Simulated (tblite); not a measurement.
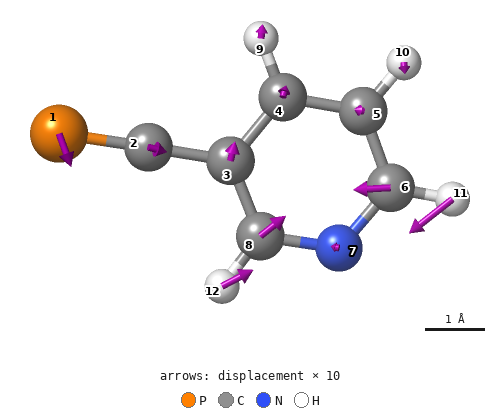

A relaxation of C6H4NP. The starting structure is drawn; purple arrows show the displacements, magnified 10 times. The two geometries are superimposed by the best rigid fit.

Style: ball-and-stick. Shown face on.

Computed with GFN2-xTB geometry optimisation, gas phase in tblite 0.8.0. 

### What happened in the run?

The energy falls by 4.82 kcal/mol in 25 geometry steps. The atom that moves furthest after the best rigid fit is H11 (0.095 Å). By element the largest moves are H 0.095 Å, C 0.065 Å, P 0.061 Å, N 0.015 Å. Some distances before and after: N7–C8 1.366 → 1.314 Å, C6–N7 1.361 → 1.324 Å, C2–C3 1.427 → 1.396 Å, C4–C5 1.400 → 1.381 Å. Bond angles that change, for instance: N7–C6–H11 120.0° → 115.6°, C5–C6–N7 119.6° → 123.1°, C6–N7–C8 121.9° → 118.7°.

Cost: the GFN2-xTB geometry optimisation behind this (12 atoms in its input) needed 0.12 s of wall time on one thread of Intel Xeon Platinum 8488C, with a peak memory of 0.18 GiB. The host was shared with other jobs, which can slow a run.
